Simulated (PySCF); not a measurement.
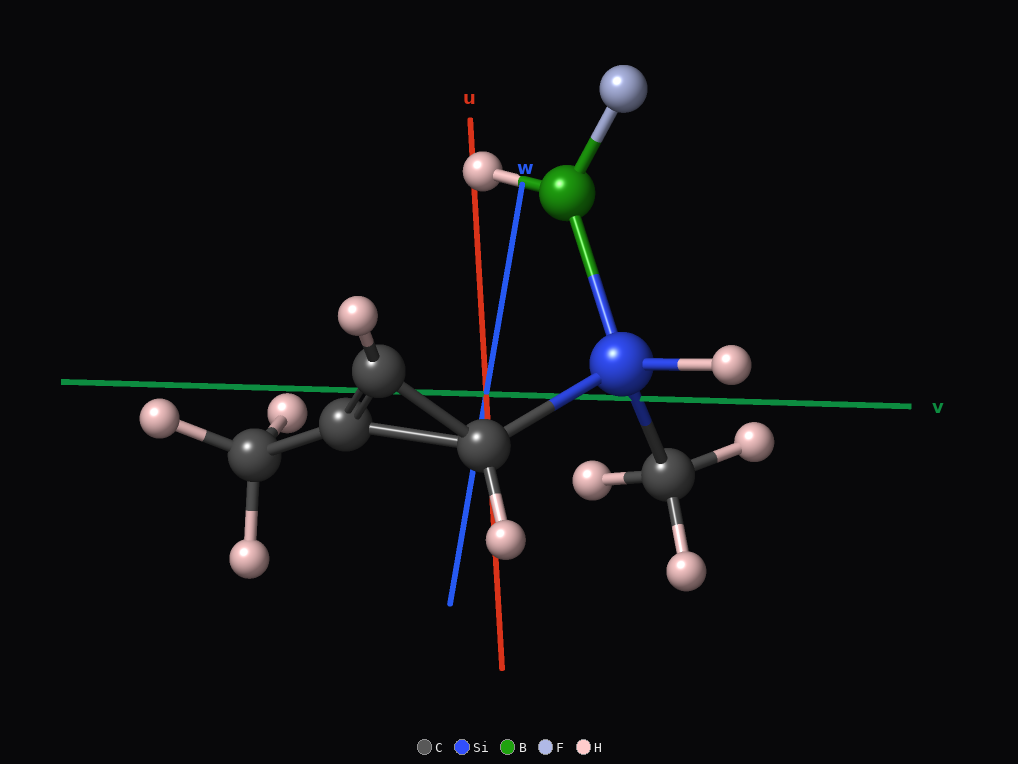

The lines u, v and w are the principal axes of the static dipole polarisability. The computed structure is the end point of a GFN2-xTB optimisation. No frequency run is at hand to confirm it as a minimum. Level of theory: ωB97X-D/def2-SVPD (PySCF 2.14.0).

Question: Along which axis is the molecule most polarisable, and along which least?

Answer: Most along v, least along u.

Question: Give the three principal values.

Answer: u 87.0, v 104.6, w 98.0 bohr³; mean 96.5, anisotropy 15.4 bohr³.

The geometry is semi-empirical. Around B, Si such bond lengths and angles can be off by a tenth of an ångström or more and by several degrees, and values that hang on the shape move with them.

The TDDFT wB97X-D/def2-SVPD run behind this (18 atoms in its input) took 3.6 min of wall time on one thread of Intel Xeon at 2.5 GHz, with a peak memory of 1 GiB. The host was shared with other jobs.
